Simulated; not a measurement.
**From HSE06 to G0W0: MoSO (2H monolayer (Janus))**

How far does one-shot GW move the HSE06 gap of MoSO (2H monolayer (Janus))?

Main program and level: unnamed code; HSE06, then G0W0 on it, plane waves, PAW.

### 1. Starting point

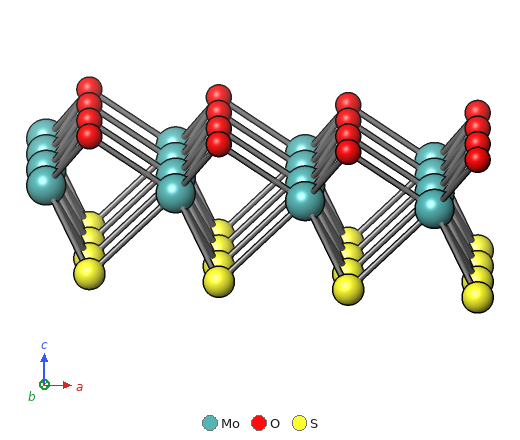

The cell as given, nearly edge on (molybdenum teal, oxygen red, sulfur yellow). 4×4×1 cells are drawn.

The cell holds 3 atoms: 1 Mo, 1 O and 1 S. Cell: a = 3.000 Å, b = 3.000 Å, c = 28.800 Å, α = 90.0°, β = 90.0°, γ = 120.0°. Vacuum lies along c.

The structure was relaxed with PBE. The runs that relaxed it are not among those shown. The Coulomb interaction is cut off across the vacuum.

The logs state that the PAW files were generated under PBE.

### 2. HSE06 levels on the mesh and at listed points

HSE06 mixes in a quarter of exact exchange at short range.

This step: DFT, HSE06, plane waves, PAW; PAW set soft_1.

Contents of input.yaml:

```yaml
crystal:
  lattice:
    - [3.0000149636, 0.0, 0.0]
    - [-1.5000074818, 2.5980891702, 0.0]
    - [0.0, 0.0, 28.8]
  atoms:
    - { symbol: Mo, position: [0.3333333333, 0.6666666667, 0.5083329186] }
    - { symbol: O, position: [0.6666666667, 0.3333333333, 0.5482210235] }
    - { symbol: S, position: [0.6666666667, 0.3333333333, 0.4517789765] }
  periodic: [true, true, false]
kpoints:
  mp_grid: { grid: [6, 6, 1] }
  band_path:
    path: [[0.0, 0.0, 0.0], [0.5, 0.0, 0.0], [0.3333333333, 0.3333333333, 0.0]]
    npoints: 1
hamiltonian:
  xc: hse06
  pseudopotentials: { kind: paw, paw: { folder: soft_1 } }
scf:
  occupations: { method: fixed }
  n_extra_bands: 5
  convergence: { dr2_threshold: 1.0e-10 }
output:
  eigenvalues: true
```

Started as:

```console
dft run input.yaml --threads 4 --pin off --max-ram 17510MiB --backend cpu --events-out ev --progress --plain --runs-dir out
```

Numbers of over 12 decimals in the logs are rounded to 6 here.

The program printed:

```text
scf.n_extra_bands = 5 over 13 filled bands (N_el = 26.0): the run solves 18 bands
Engine: dft, aarch64-unknown-linux-gnu
Pseudopotentials: kind: paw
Pseudopotential: Mo, paw, valence charge 14, recommended cutoff 420 eV (normal), soft_1/Mo.paw
Pseudopotential: O, paw, valence charge 6, recommended cutoff 420 eV (normal), soft_1/O.paw
Pseudopotential: S, paw, valence charge 6, recommended cutoff 420 eV (normal), soft_1/S.paw
Functional definition: HSE06
  parameter a = 0.25
  parameter omega = 0.11/bohr
  exchange = pbe_x - a*pbe_x_sr(omega) + a*exact_x_sr(omega)
  correlation = pbe_c
davidson cushion auto → on  (no smearing: the cushion is to keep the highest requested band from converging to the state above it; pin scf.eigensolver.cushion to override)
Crystal: 3 atoms, lattice volume = 224.476 Å³
Basis set: ecut = 420 eV, 4249 PW (Γ)
Bands: 18, of which v1, the nominal top of the filled ones, is band 13 counted from 1 (12 counted from 0)
Symmetry: 6 space group operations
Space group: P3m1 (ITA 156), of the structure as read, at distance tolerance 6.1e-5 Å
k-points: 7 of 36 (time reversal used)
Non-local potential: Mo, projectors of the file, l = 0: 3, l = 1: 2, l = 2: 2, l = 3: 1
Non-local potential: O, projectors of the file, l = 0: 2, l = 1: 2, l = 2: 1
Non-local potential: S, projectors of the file, l = 0: 2, l = 1: 2, l = 2: 1
PAW form: soft (Blöchl's): semilocal exchange-correlation on the pseudo side does not see the compensation charge
PAW frozen core: Mo, regenerated for the run's functional, and the local potential with it (the file was generated under x = pbe(κ = 0.804, μ = 0.219515), c = pbe(β = 0.066725))
PAW frozen core: O, regenerated for the run's functional, and the local potential with it (the file was generated under x = pbe(κ = 0.804, μ = 0.219515), c = pbe(β = 0.066725))
PAW frozen core: S, regenerated for the run's functional, and the local potential with it (the file was generated under x = pbe(κ = 0.804, μ = 0.219515), c = pbe(β = 0.066725))
PAW one-centre angular grid: Mo, 590 points (default); XC on 64 Gauss nodes
PAW one-centre angular grid: O, 110 points (default); XC on 96 Gauss nodes
PAW one-centre angular grid: S, 110 points (default); XC on 64 Gauss nodes
Initial density: superposition of atomic densities (neutral atoms: chi_scale 0, normalization atom)
Initial wavefunctions: pseudopotential atomic-orbital guess
Functional: x = pbe(κ = 0.804, μ = 0.219515), c = pbe(β = 0.066725), warm-up for x = pbe(κ = 0.804, μ = 0.219515) + 0.25 (exact − pbe) at short range (hse, ω = 0.207870 Å⁻¹), c = pbe(β = 0.066725); HSE06 as pw.x's `hse` composes it (authors' and Libxc's form: `xc: wpbeh`)
iter 1 solved again at ethr=5.55e-2 eV; its pass at ethr=1.00e-1 eV (dr2=1.44e1 eV) is discarded
SCF iter   1: F=—  HF=-6430.264035 eV  |F-HF|=—  |Δ(HF+E_count)|=         —  Δρ=7.09e-2  dr2=1.43e1  ethr=5.55e-2  ⟨swp⟩=2.0  Hψ=672  notcnv=0
preconditioner: auto → none  [insulator: Δε(μ)=2.001 eV  Ē_g=11.705 eV  n_scr=16 (ndim 8)  ℏωp=10.5 eV  f_vac=0.774]
SCF iter   2: F=—  HF=-6433.589047 eV  |F-HF|=—  |Δ(HF+E_count)|=    3.33e0  Δρ=1.36e-1  dr2=6.93e1  ethr=5.52e-2  ⟨swp⟩=4.3  Hψ=381  notcnv=0  defer=2  recentre
SCF iter   3: F=—  HF=-6428.093602 eV  |F-HF|=—  |Δ(HF+E_count)|=    5.50e0  Δρ=3.51e-2  dr2=7.27e0  ethr=5.52e-2  ⟨swp⟩=3.6  Hψ=363  notcnv=0
SCF iter   4: F=—  HF=-6427.208836 eV  |F-HF|=—  |Δ(HF+E_count)|=   8.85e-1  Δρ=2.01e-2  dr2=1.21e0  ethr=2.80e-2  ⟨swp⟩=2.9  Hψ=286  notcnv=0  defer=4
iter 5 solved again at ethr=3.10e-4 eV; its pass at ethr=4.67e-3 eV (dr2=8.07e-2 eV) is discarded
SCF iter   5: F=—  HF=-6427.009169 eV  |F-HF|=—  |Δ(HF+E_count)|=   2.00e-1  Δρ=9.85e-3  dr2=8.00e-2  ethr=3.10e-4  ⟨swp⟩=3.7  Hψ=624  notcnv=0  defer=5
SCF iter   6: F=—  HF=-6426.997678 eV  |F-HF|=—  |Δ(HF+E_count)|=   1.15e-2  Δρ=2.30e-3  dr2=2.46e-2  ethr=3.08e-4  ⟨swp⟩=3.6  Hψ=302  notcnv=0  defer=4
SCF iter   7: F=—  HF=-6426.995355 eV  |F-HF|=—  |Δ(HF+E_count)|=   2.32e-3  Δρ=4.75e-4  dr2=7.21e-4  ethr=9.46e-5  ⟨swp⟩=2.7  Hψ=285  notcnv=0  defer=3
SCF iter   8: F=—  HF=-6426.995352 eV  |F-HF|=—  |Δ(HF+E_count)|=   2.43e-6  Δρ=2.61e-4  dr2=2.02e-4  ethr=2.77e-6  ⟨swp⟩=5.0  Hψ=407  notcnv=0  defer=3
[...]
SCF 1 stopped early in 9 iterations: F = -6426.995318 eV  dr2 = 5.49e-6
  greatest PAW one-centre occupation: 0.999 electrons in one spin orbital (limit 2), on the Mo atom at site 0 (counted from 0), in its partial waves of l = 0
Initial density: handed on by an earlier stage of this run
Initial wavefunctions: those handed on with the density
Functional: x = pbe(κ = 0.804, μ = 0.219515) + 0.25 (exact − pbe) at short range (hse, ω = 0.207870 Å⁻¹), c = pbe(β = 0.066725); HSE06 as pw.x's `hse` composes it (authors' and Libxc's form: `xc: wpbeh`)
Exchange kernel: α = 0.2500, screened, ω = 0.2079 Å⁻¹, Wigner–Seitz truncation, v(0) = 1042.6733 eV·Å³, q-mesh 6×6×1, nearest image of the exchange supercell L = 18.00 Å, pair-density grid 15×15×135, without the augmentation charges, whose exchange is taken in its separable form by FFT convolution over the k-point mesh (sized by the pseudopotential files, 18×18×200 at the most), smooth part of the exact exchange by density-matrix convolution
Frozen-core exchange: fock
[...]
preconditioner: auto → none  [insulator: Δε(μ)=1.797 eV  Ē_g=11.834 eV  n_scr=16 (ndim 8)  ℏωp=10.5 eV  f_vac=0.785]
[...]
SCF iter   8: F=-6429.029117 eV  HF=-6429.029117 eV  |F-HF|=1.42e-7  |Δ(HF+E_count)|=   3.01e-6  Δρ=6.16e-6  dr2=7.92e-7  ethr=1.34e-8  ⟨swp⟩=3.3  Hψ=353  notcnv=0
SCF 2 stopped early in 8 iterations: F = -6429.029117 eV  dr2 = 7.92e-7
hybrid outer 1: dexx = +1.136e-2 eV, tail = 1.82e-5 eV
Exchange kernel: α = 0.2500, screened, ω = 0.2079 Å⁻¹, Wigner–Seitz truncation, v(0) = 1042.6733 eV·Å³, q-mesh 6×6×1, nearest image of the exchange supercell L = 18.00 Å, pair-density grid 15×15×135, without the augmentation charges, whose exchange is taken in its separable form by FFT convolution over the k-point mesh (sized by the pseudopotential files, 18×18×200 at the most), smooth part of the exact exchange by density-matrix convolution
Frozen-core exchange: fock
SCF iter   1: F=—  HF=-6429.029041 eV  |F-HF|=—  |Δ(HF+E_count)|=         —  Δρ=2.73e-5  dr2=1.20e-6  ethr=3.49e-7  ⟨swp⟩=4.1  Hψ=328  notcnv=0
preconditioner: auto → none  [insulator: Δε(μ)=1.635 eV  Ē_g=11.676 eV  n_scr=16 (ndim 8)  ℏωp=10.5 eV  f_vac=0.785]
iter 2 solved again at ethr=2.58e-10 eV; its pass at ethr=3.37e-9 eV (dr2=6.70e-8 eV) is discarded
SCF iter   2: F=—  HF=-6429.029041 eV  |F-HF|=—  |Δ(HF+E_count)|=   3.00e-8  Δρ=9.14e-6  dr2=1.54e-7  ethr=2.58e-10  ⟨swp⟩=2.7  Hψ=681  notcnv=0  defer=1
SCF iter   3: F=—  HF=-6429.029041 eV  |F-HF|=—  |Δ(HF+E_count)|=   4.47e-7  Δρ=5.84e-6  dr2=4.59e-8  ethr=2.58e-10  ⟨swp⟩=5.0  Hψ=410  notcnv=0  defer=6
SCF iter   4: F=—  HF=-6429.029041 eV  |F-HF|=—  |Δ(HF+E_count)|=   1.18e-8  Δρ=1.36e-6  dr2=9.43e-9  ethr=1.43e-10  ⟨swp⟩=3.4  Hψ=311  notcnv=0  defer=2
SCF iter   5: F=—  HF=-6429.029041 eV  |F-HF|=—  |Δ(HF+E_count)|=   2.72e-8  Δρ=1.72e-6  dr2=5.37e-9  ethr=1.01e-11  ⟨swp⟩=5.0  Hψ=411  notcnv=0  defer=6
SCF iter   6: F=—  HF=-6429.029041 eV  |F-HF|=—  |Δ(HF+E_count)|=  7.92e-10  Δρ=6.56e-7  dr2=6.32e-10  ethr=1.01e-11  ⟨swp⟩=4.0  Hψ=315  notcnv=0  defer=6
SCF iter   7: F=—  HF=-6429.029041 eV  |F-HF|=—  |Δ(HF+E_count)|=  1.91e-11  Δρ=1.87e-7  dr2=1.22e-10  ethr=2.26e-12  ⟨swp⟩=3.9  Hψ=380  notcnv=0  defer=6
SCF iter   8: F=-6429.029041 eV  HF=-6429.029041 eV  |F-HF|=2.82e-11  |Δ(HF+E_count)|=  2.64e-11  Δρ=8.68e-8  dr2=2.15e-11  ethr=1.00e-12  ⟨swp⟩=6.7  Hψ=314  notcnv=0
SCF 3 converged in 8 iterations: F = -6429.029041 eV  dr2 = 2.15e-11
hybrid outer 2: dexx = +7.093e-7 eV, tail = 7.82e-9 eV, Δε = 2.54e-3 eV (about 5.40e-5 eV left of the loop's levels)
NSCF: frozen V_eff on 3 k-points
hybrid SCF converged: 2 outer / 16 inner (+9 warm-up), last move |dexx| = 7.09e-7 eV, tail = 7.82e-9 eV
Stability not checked: this state was not tested for a lower state beside it, because the functional holds exact exchange (a hybrid, or Hartree-Fock), whose exchange loop this test does not read (fock_operator; see scf.lower_state_search)
Free energy (F): -6429.029041 eV
Frozen-core exchange: fock
Harris-Foulkes:  -6429.029041 eV  (|F-HF|=2.82e-11)
Internal energy: -6429.029041 eV  (E = F + TS)
E sigma→0 (E₀):  -6429.029041 eV
Fermi energy:    -6.381891 eV
--- Per-component energies (eV) ---
  E_band       = -663.233953
  E_kinetic    = 694.097948
  E_local      = -48293.032822  (includes V_loc(G=0)·N_el)
  E_nonlocal   = 229.539272
  E_hartree    = 23677.409048
  E_xc         = -270.208396
  E_vxc        = -313.692792  (∫ρ·V_xc dr)
  E_exx        = -72.013498  (= α·E_x^exact, valence–valence)
  E_paw        = -3976.775048  (= ΣΔE_a)
  E_vpaw       = -190.937707  (= ΣTr[D̂ρ^β])
  E_aug_tail   = 0.000808  (compensation charges beyond the density's cutoff)
  E_ewald      = 21582.512904
  E_core_change = -0.559257  (= ΣΔE_core)
  E_smearing   = -0.000000  (= −TS)
  E_closure    = -0.000000  (closes the sum)
  Σ components = -6429.029041   (vs F -6429.029041, Δ=9.09e-13)
--- Band table (eV; the first three rows and the last of 7) ---
  k-point 0: bands = [... 9 lower, -10.0595, -8.8000, -8.8000, -6.3819, -3.5037, -3.5037, -2.9191, -2.9191, ... 1 higher]
  k-point 1: bands = [... 9 lower, -10.4577, -9.2507, -9.1256, -7.0097, -3.8429, -3.5900, -3.1922, -2.4420, ... 1 higher]
  k-point 2: bands = [... 9 lower, -11.6929, -9.5528, -9.0595, -7.9454, -3.9094, -3.7204, -2.5046, -1.5743, ... 1 higher]
  k-point 6: bands = [... 9 lower, -11.8374, -10.7200, -9.8839, -7.4432, -4.7471, -2.7135, -2.1563, -1.3250, ... 1 higher]
  the weakly bound empty levels are not read free of the cell's end (exact_exchange)
```

It took 32 s on 4 threads of Arm Neoverse V2, shared host; peak memory 2.5 GiB.

This step gave:

```
gap                             : 1.635 eV
valence top at                  : Γ
conduction bottom at            : K
least direct gap                : 2.696 eV
cell height                     : 28.80 Å
thickness between outer atoms   : 2.778 Å
ionisation potential (top face) : 7.419 eV
electron affinity (top face)    : 5.784 eV
exact-exchange fraction         : 0.25
```

Over mesh and listed points the gap is 1.635 eV, from k = Γ to k = (0.333, 0.333, 0.000). The least direct gap found is 2.696 eV, at k = (0.333, 0.333, 0.000). The program's warnings for this run: metallic iterate.

[end of part 1 of 2]

[Paths, hosts, dates, memory and timing lines, banners, echoed tables and standing remarks are left out of the program output.]

[Logs are printed without paths, hosts, clocks, repeated set-up lines and the standing remarks that a program may print on its own settings, such as how far it seeks lower states.]

[Runs of the session that timed out or met a known fault of the program may be left out.]

[Cells called generated may have been cut or substituted from an entry of the Crystallography Open Database or the Materials Project.]

[Hosts, paths, dates, database ids (printed as entryN), source tags and the programs' standing remarks are cut or masked in the printed files.]
